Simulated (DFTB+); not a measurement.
# Run report: C2H9NSi2, geometry relaxation (part 1 of 2)

The run: geometry relaxation of C2H9NSi2, SMILES C[SiH2]N=C[SiH3]. Method and program: GFN1-xTB, R-SCC, dispersion built in (DFTB+ 25.1).

The run did not end well. The geometry: force field.

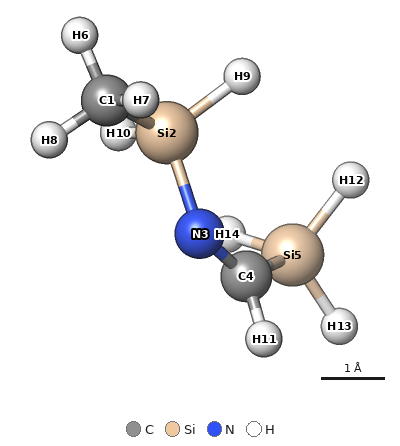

*The starting structure (ball-and-stick view, seen at a tilt; atoms are numbered from 1 in the order of the input).*

Bond lengths as drawn: C–H 1.09 to 1.14 Å, C–N 1.36 Å, C–Si 1.77 to 1.81 Å, H–Si 1.44 to 1.52 Å and N–Si 1.74 Å.

**What the run reported**

```tsv
quantity	value
outcome	not converged
Mermin free energy	−15.981929 hartree
basis functions	48
largest force	0.001 eV/Å
HOMO	−10.76 eV
LUMO	−8.70 eV
dipole moment	3.24 D
hardware	1 thread of Intel Xeon @ 2.50GHz (Skylake/Cascade Lake), 32 GiB of memory available, shared host
wall time	13 s
peak memory	0.073 GiB
```

**What went wrong**

Settings noted for this run: gtol. The run did not converge. Its last values aren't those of a finished run.

**The input (dftb_in.hsd)**
```
# GFN1-XTB geometry optimisation
Geometry = GenFormat {
  14 C
  C Si N H
     1  1     -1.892100      1.891000      0.218500
     2  2     -0.420700      0.911800      0.313400
     3  3     -0.742900     -0.533000     -0.602800
     4  1      0.226500     -1.483000     -0.736000
     5  2      1.911000     -1.740700     -0.123100
     6  4     -1.828300      2.890200      0.757000
     7  4     -2.778100      1.412600      0.628600
     8  4     -2.140400      2.208000     -0.837300
     9  4     -0.097800      0.548600      1.752400
    10  4      0.756700      1.600500     -0.256900
    11  4     -0.186600     -2.355800     -1.315300
    12  4      1.982500     -1.717900      1.398000
    13  4      2.407400     -3.010100     -0.584500
    14  4      2.789900     -0.651500     -0.583200
}

Driver = GeometryOptimisation {
  Optimiser = Rational {}
  MaxSteps = 200
  Convergence = {
    GradElem = 1e-05
  }
  AppendGeometries = Yes
}

Hamiltonian = xTB {
  Method = "GFN1-xTB"
  SCCTolerance = 1e-08
}

Analysis = {
  PrintForces = Yes
}

Options = {
  WriteResultsTag = Yes
}

ParserOptions = {
  ParserVersion = 14
}
```

Launch command:
```bash
dftb+ > run.log
```

**Log**
```
|  DFTB+ development version (commit: a23bfb2)

Reading input file 'dftb_in.hsd'
Parser version: 14

--------------------------------------------------------------------------------

Processed input in HSD format written to 'dftb_pin.hsd'

Starting initialization...
--------------------------------------------------------------------------------
OpenMP threads:              1
Chosen random seed:          1040098907
Current stacksize:           unlimited
Mode:                        Geometry optimisation relaxation
Self consistent charges:     Yes
SCC-tolerance:                 0.100000E-07
Max. scc iterations:                    100
Shell resolved Hubbard:      Yes
Spin polarisation:           No
Nr. of up electrons:            15.000000
Nr. of down electrons:          15.000000
Periodic boundaries:         No
Electronic solver:           Relatively robust
Mixer:                       Broyden mixer
Mixing parameter:                  0.200000
Nr. of chrg. vec. in memory:            100
Max. SCC-cycles:                        100
Max. nr. of geometry steps:             200
tblite library version:      0.3.0
-> parametrization:          GFN1-xTB
-> repulsion:                Yes
-> dispersion:               Yes
-> halogen bonding:          Yes
-> electrostatics:           Yes
   -> isotropic:             Yes
   -> anisotropic:           No
   -> third-order:           Yes
Electronic temperature:              0.950045E-03 H      0.258520E-01 eV
Initial charges:             Set automatically (system chrg:   0.000E+00)
Included shells:             C:  s, p
                            Si:  s, p, d
                             N:  s, p
                             H:  s, s2
Extra options:
                             Mulliken analysis
                             Force calculation
Force type                   original

--------------------------------------------------------------------------------

***  Geometry step: 0

 iSCC Total electronic   Diff electronic      SCC error
    1   -0.15966619E+02    0.00000000E+00    0.14586430E+01
    2   -0.16094184E+02   -0.15966619E+02    0.94615070E+00
    3   -0.16103391E+02   -0.12756545E+00    0.59030101E+00
    4   -0.16103816E+02   -0.92066319E-02    0.20790994E+00
    5   -0.16107221E+02   -0.42476282E-03    0.18110786E+00
    6   -0.16112400E+02   -0.34049825E-02    0.31206854E-01
    7   -0.16112575E+02   -0.51797648E-02    0.10521612E-01
    8   -0.16112601E+02   -0.17417240E-03    0.30316029E-02
    9   -0.16112603E+02   -0.26939642E-04    0.14812472E-02
   10   -0.16112603E+02   -0.16747778E-05    0.18639428E-03
   11   -0.16112603E+02   -0.32627514E-06    0.37962227E-03
   12   -0.16112603E+02    0.18023510E-07    0.18256989E-04
   13   -0.16112603E+02   -0.21074541E-07    0.10594713E-04
   14   -0.16112603E+02   -0.10451018E-09    0.17089995E-05
   15   -0.16112603E+02   -0.19621638E-10    0.24131264E-05
   16   -0.16112603E+02    0.24868996E-12    0.16546236E-05
   17   -0.16112603E+02   -0.33750780E-12    0.19941082E-06
   18   -0.16112603E+02   -0.45474735E-12    0.37359651E-07
   19   -0.16112603E+02   -0.10658141E-13    0.19678461E-07
   20   -0.16112603E+02    0.71054274E-14    0.13325185E-09

Total Energy:                      -15.9466288746 H         -433.9298 eV
Extrapolated to 0K:                -15.9466288746 H         -433.9298 eV
Total Mermin free energy:          -15.9466288746 H         -433.9298 eV
Force related energy:              -15.9466288746 H         -433.9298 eV

total energy  -1.5946629E+01 H       energy change -1.5946629E+01 H
gradient norm  1.5616605E-01 H/a0    max. gradient  8.2026337E-02 H/a0
step length    0.0000000E+00 a0      max. step      0.0000000E+00 a0

--------------------------------------------------------------------------------

***  Geometry step: 1

 iSCC Total electronic   Diff electronic      SCC error
    1   -0.16135699E+02    0.00000000E+00    0.51214468E-01
    2   -0.16135924E+02   -0.23095040E-01    0.25250187E-01
    3   -0.16135971E+02   -0.22572451E-03    0.12599691E-01
    4   -0.16135973E+02   -0.47197827E-04    0.34518527E-02
    5   -0.16135976E+02   -0.20110351E-05    0.11321993E-02
    6   -0.16135976E+02   -0.20420430E-05    0.23384423E-03
    7   -0.16135976E+02   -0.32754295E-06    0.11065038E-03
    8   -0.16135976E+02   -0.68902928E-08    0.12538360E-04
    9   -0.16135976E+02   -0.33086849E-08    0.36132720E-05
   10   -0.16135976E+02   -0.79186435E-10    0.11441556E-05
   11   -0.16135976E+02   -0.31832315E-11    0.87396323E-06
   12   -0.16135976E+02   -0.14921397E-12    0.13639450E-06
   13   -0.16135976E+02   -0.35527137E-13    0.47169566E-08

Total Energy:                      -15.9616034335 H         -434.3373 eV
Extrapolated to 0K:                -15.9616034335 H         -434.3373 eV
Total Mermin free energy:          -15.9616034335 H         -434.3373 eV
Force related energy:              -15.9616034335 H         -434.3373 eV

total energy  -1.5961603E+01 H       energy change -1.4974559E-02 H
gradient norm  5.2209491E-02 H/a0    max. gradient  2.0146104E-02 H/a0
step length    1.5253265E-01 a0      max. step      8.0117895E-02 a0

--------------------------------------------------------------------------------

***  Geometry step: 2

 iSCC Total electronic   Diff electronic      SCC error
    1   -0.16142932E+02    0.00000000E+00    0.14484504E-01
    2   -0.16142962E+02   -0.69559670E-02    0.86170395E-02
    3   -0.16142973E+02   -0.30158235E-04    0.28372217E-02
    4   -0.16142974E+02   -0.11285185E-04    0.13022866E-02
    5   -0.16142974E+02   -0.55498207E-06    0.31481866E-03
    6   -0.16142974E+02   -0.15576765E-06    0.14490154E-03
    7   -0.16142974E+02   -0.10985538E-07    0.44850653E-04
    8   -0.16142974E+02   -0.16516921E-08    0.14542801E-04
    9   -0.16142974E+02   -0.28852298E-09    0.32391675E-05
   10   -0.16142974E+02   -0.48391513E-10    0.51391661E-06
   11   -0.16142974E+02   -0.33395509E-12    0.18399645E-06
   12   -0.16142974E+02   -0.60396133E-13    0.88886526E-07
   13   -0.16142974E+02    0.71054274E-14    0.62726144E-08

Total Energy:                      -15.9643197705 H         -434.4112 eV
Extrapolated to 0K:                -15.9643197705 H         -434.4112 eV
Total Mermin free energy:          -15.9643197705 H         -434.4112 eV
Force related energy:              -15.9643197705 H         -434.4112 eV

total energy  -1.5964320E+01 H       energy change -2.7163369E-03 H
gradient norm  2.8931131E-02 H/a0    max. gradient  1.5289766E-02 H/a0
step length    7.8690512E-02 a0      max. step      3.1521920E-02 a0

--------------------------------------------------------------------------------

***  Geometry step: 3

 iSCC Total electronic   Diff electronic      SCC error
    1   -0.16145268E+02    0.00000000E+00    0.54003014E-02
    2   -0.16145276E+02   -0.22936427E-02    0.40437803E-02
    3   -0.16145280E+02   -0.81899713E-05    0.19252867E-02
    4   -0.16145280E+02   -0.38496641E-05    0.47826121E-03
    5   -0.16145280E+02   -0.19219210E-06    0.13393003E-03
    6   -0.16145280E+02   -0.23887168E-07    0.68057753E-04
    7   -0.16145280E+02   -0.93746166E-09    0.16011520E-04
    8   -0.16145280E+02   -0.15954882E-09    0.91773786E-05
    9   -0.16145280E+02   -0.37271519E-10    0.28575434E-05
   10   -0.16145280E+02   -0.17529089E-10    0.82229142E-06
   11   -0.16145280E+02   -0.56843419E-12    0.12557704E-06
   12   -0.16145280E+02   -0.10658141E-12    0.11325358E-07
   13   -0.16145280E+02   -0.35527137E-14    0.35634333E-08

Total Energy:                      -15.9654768938 H         -434.4427 eV
Extrapolated to 0K:                -15.9654768938 H         -434.4427 eV
Total Mermin free energy:          -15.9654768938 H         -434.4427 eV
Force related energy:              -15.9654768938 H         -434.4427 eV

total energy  -1.5965477E+01 H       energy change -1.1571233E-03 H
gradient norm  2.4572629E-02 H/a0    max. gradient  1.0447869E-02 H/a0
step length    6.2624592E-02 a0      max. step      2.6777226E-02 a0

--------------------------------------------------------------------------------

***  Geometry step: 4

 iSCC Total electronic   Diff electronic      SCC error
    1   -0.16146750E+02    0.00000000E+00    0.46119247E-02
    2   -0.16146753E+02   -0.14705239E-02    0.36005171E-02
    3   -0.16146755E+02   -0.29988941E-05    0.11490300E-02
    4   -0.16146755E+02   -0.15311392E-05    0.52145052E-03
    5   -0.16146755E+02   -0.16659778E-06    0.12559531E-03
    6   -0.16146755E+02   -0.15037752E-07    0.50335728E-04
    7   -0.16146755E+02   -0.16280417E-08    0.12681826E-04
    8   -0.16146755E+02   -0.26655300E-09    0.72162619E-05
    9   -0.16146755E+02   -0.26481928E-10    0.17638440E-05
   10   -0.16146755E+02   -0.99475983E-11    0.59982916E-06
   11   -0.16146755E+02   -0.47961635E-12    0.68628033E-07
   12   -0.16146755E+02   -0.39079850E-13    0.48201134E-08

Total Energy:                      -15.9664983416 H         -434.4705 eV
Extrapolated to 0K:                -15.9664983416 H         -434.4705 eV
Total Mermin free energy:          -15.9664983416 H         -434.4705 eV
Force related energy:              -15.9664983416 H         -434.4705 eV

total energy  -1.5966498E+01 H       energy change -1.0214478E-03 H
gradient norm  2.5757592E-02 H/a0    max. gradient  1.0094132E-02 H/a0
step length    7.4660812E-02 a0      max. step      3.7260148E-02 a0

--------------------------------------------------------------------------------

***  Geometry step: 5

 iSCC Total electronic   Diff electronic      SCC error
    1   -0.16147372E+02    0.00000000E+00    0.60484710E-02
    2   -0.16147373E+02   -0.61653669E-03    0.44351184E-02
    3   -0.16147374E+02   -0.12159105E-05    0.13902650E-02
    4   -0.16147374E+02   -0.68989744E-06    0.46013941E-03
    5   -0.16147374E+02   -0.78935873E-07    0.16152566E-03
    6   -0.16147374E+02   -0.14405789E-07    0.46421778E-04
    7   -0.16147374E+02   -0.30631142E-08    0.19620400E-04
    8   -0.16147374E+02   -0.64250827E-10    0.43317437E-05
    9   -0.16147374E+02   -0.31114666E-10    0.60874029E-06
   10   -0.16147374E+02   -0.38191672E-11    0.12217772E-06
   11   -0.16147374E+02   -0.81712415E-13    0.26165302E-07
   12   -0.16147374E+02   -0.71054274E-14    0.16799092E-07
   13   -0.16147374E+02    0.00000000E+00    0.23738498E-08

Total Energy:                      -15.9677301287 H         -434.5040 eV
Extrapolated to 0K:                -15.9677301287 H         -434.5040 eV
Total Mermin free energy:          -15.9677301287 H         -434.5040 eV
Force related energy:              -15.9677301287 H         -434.5040 eV

total energy  -1.5967730E+01 H       energy change -1.2317871E-03 H
gradient norm  2.6657184E-02 H/a0    max. gradient  1.1494245E-02 H/a0
step length    1.0996607E-01 a0      max. step      6.0615335E-02 a0

--------------------------------------------------------------------------------

***  Geometry step: 6

 iSCC Total electronic   Diff electronic      SCC error
    1   -0.16147269E+02    0.00000000E+00    0.73511132E-02
    2   -0.16147273E+02    0.10424396E-03    0.48342538E-02
    3   -0.16147274E+02   -0.36030739E-05    0.22606248E-02
    4   -0.16147274E+02   -0.90502920E-06    0.45309403E-03
    5   -0.16147274E+02   -0.14086193E-06    0.10995748E-03
    6   -0.16147274E+02   -0.34703248E-07    0.54740508E-04
    7   -0.16147274E+02   -0.30341312E-08    0.24567429E-04
    8   -0.16147274E+02   -0.22644286E-09    0.97928344E-05
    9   -0.16147274E+02   -0.13937296E-10    0.13227581E-05
   10   -0.16147274E+02   -0.76951778E-11    0.39796658E-06
   11   -0.16147274E+02   -0.38724579E-12    0.45112262E-07
   12   -0.16147274E+02   -0.28421709E-13    0.25794320E-07
   13   -0.16147274E+02   -0.71054274E-14    0.18917512E-08

Total Energy:                      -15.9688795101 H         -434.5353 eV
Extrapolated to 0K:                -15.9688795101 H         -434.5353 eV
Total Mermin free energy:          -15.9688795101 H         -434.5353 eV
Force related energy:              -15.9688795101 H         -434.5353 eV

total energy  -1.5968880E+01 H       energy change -1.1493814E-03 H
gradient norm  2.3848251E-02 H/a0    max. gradient  9.6802878E-03 H/a0
step length    1.2222274E-01 a0      max. step      7.1241325E-02 a0

--------------------------------------------------------------------------------

***  Geometry step: 7

 iSCC Total electronic   Diff electronic      SCC error
    1   -0.16147474E+02    0.00000000E+00    0.67735799E-02
    2   -0.16147480E+02   -0.19959016E-03    0.46139682E-02
    3   -0.16147481E+02   -0.59433647E-05    0.26452347E-02
    4   -0.16147481E+02   -0.15677084E-05    0.44779798E-03
    5   -0.16147481E+02   -0.18857958E-06    0.12305293E-03
    6   -0.16147481E+02   -0.34567460E-07    0.61315730E-04
    7   -0.16147481E+02   -0.89582741E-09    0.23736438E-04
    8   -0.16147481E+02   -0.14675550E-09    0.47813730E-05
    9   -0.16147481E+02   -0.38028247E-10    0.17693053E-05
   10   -0.16147481E+02   -0.29274361E-11    0.63604582E-06
   11   -0.16147481E+02   -0.37303494E-12    0.77007203E-07
   12   -0.16147481E+02   -0.92370556E-13    0.36156020E-07
   13   -0.16147481E+02    0.35527137E-14    0.62437774E-08

Total Energy:                      -15.9697018066 H         -434.5577 eV
Extrapolated to 0K:                -15.9697018066 H         -434.5577 eV
Total Mermin free energy:          -15.9697018066 H         -434.5577 eV
Force related energy:              -15.9697018066 H         -434.5577 eV

total energy  -1.5969702E+01 H       energy change -8.2229647E-04 H
gradient norm  1.8933208E-02 H/a0    max. gradient  6.5332455E-03 H/a0
step length    1.0612308E-01 a0      max. step      6.3406533E-02 a0

--------------------------------------------------------------------------------

***  Geometry step: 8

 iSCC Total electronic   Diff electronic      SCC error
    1   -0.16148461E+02    0.00000000E+00    0.58956089E-02
    2   -0.16148464E+02   -0.97912038E-03    0.49168433E-02
    3   -0.16148465E+02   -0.37187759E-05    0.21109651E-02
    4   -0.16148465E+02   -0.84954834E-06    0.34787976E-03
    5   -0.16148465E+02   -0.19949003E-06    0.14765532E-03
    6   -0.16148465E+02   -0.80939060E-08    0.31165935E-04
    7   -0.16148465E+02   -0.10034746E-08    0.17367651E-04
    8   -0.16148465E+02   -0.18841462E-09    0.91893458E-05
    9   -0.16148465E+02   -0.28492764E-10    0.22625449E-05
   10   -0.16148465E+02   -0.93720587E-11    0.39634255E-06
   11   -0.16148465E+02   -0.30198066E-12    0.46798623E-07
   12   -0.16148465E+02   -0.21316282E-13    0.25903823E-07
   13   -0.16148465E+02    0.10658141E-13    0.43116322E-08

Total Energy:                      -15.9701982302 H         -434.5712 eV
Extrapolated to 0K:                -15.9701982302 H         -434.5712 eV
Total Mermin free energy:          -15.9701982302 H         -434.5712 eV
Force related energy:              -15.9701982302 H         -434.5712 eV

total energy  -1.5970198E+01 H       energy change -4.9642362E-04 H
gradient norm  1.5337177E-02 H/a0    max. gradient  5.4810635E-03 H/a0
step length    7.3296456E-02 a0      max. step      4.2840400E-02 a0

--------------------------------------------------------------------------------

***  Geometry step: 9

 iSCC Total electronic   Diff electronic      SCC error
    1   -0.16149734E+02    0.00000000E+00    0.55858168E-02
    2   -0.16149738E+02   -0.12689593E-02    0.44936513E-02
    3   -0.16149739E+02   -0.35451529E-05    0.16719394E-02
    4   -0.16149739E+02   -0.89342705E-06    0.38458821E-03
    5   -0.16149739E+02   -0.17658626E-06    0.13354993E-03
    6   -0.16149739E+02   -0.89095664E-08    0.63227428E-04
    7   -0.16149739E+02   -0.11810783E-08    0.19773259E-04
    8   -0.16149739E+02   -0.22626878E-09    0.71358035E-05
    9   -0.16149739E+02   -0.10587087E-10    0.13972224E-05
   10   -0.16149739E+02   -0.13418600E-10    0.32785214E-06
   11   -0.16149739E+02   -0.10089707E-11    0.52103982E-07
   12   -0.16149739E+02   -0.10658141E-13    0.27952455E-07
   13   -0.16149739E+02   -0.35527137E-14    0.54589214E-08

Total Energy:                      -15.9705944111 H         -434.5820 eV
Extrapolated to 0K:                -15.9705944111 H         -434.5820 eV
Total Mermin free energy:          -15.9705944111 H         -434.5820 eV
Force related energy:              -15.9705944111 H         -434.5820 eV

total energy  -1.5970594E+01 H       energy change -3.9618085E-04 H
gradient norm  1.3958458E-02 H/a0    max. gradient  5.7088614E-03 H/a0
step length    6.7455245E-02 a0      max. step      3.6338452E-02 a0
```
